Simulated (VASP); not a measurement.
# Bands of 1T-HfTe₂ monolayer along high-symmetry lines, by element

1T-HfTe₂ monolayer; a = 3.911 Å in the plane. A PBE calculation by VASP (a plane-wave cutoff of 350 eV and 9 × 9 × 1 k-points). The size of the dots shows how much of each state lies on each element, as shares of the weight projected on atoms.

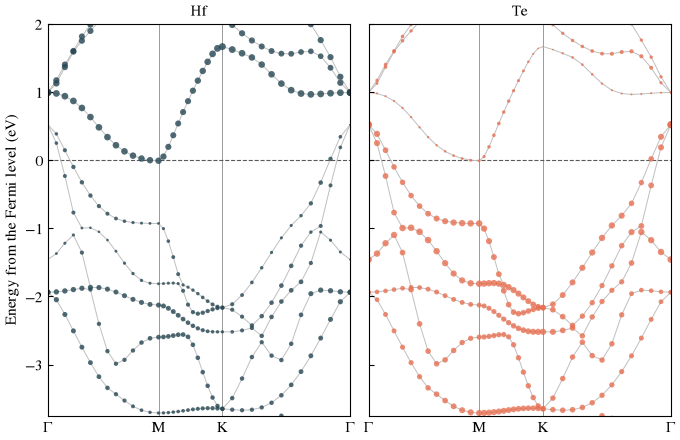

Within 0.3 eV of the Fermi level the states on these lines have 62 % of their weight on Hf and 38 % on Te. Spin–orbit coupling is left out.

The run (VASP, SCF and bands, PBE+D3(BJ), HfTe2, 3 atoms, k-mesh 9×9×1, cutoff 350 eV) took 37 s on 4 MPI ranks of AMD EPYC 7R43 (Zen 3), shared host.
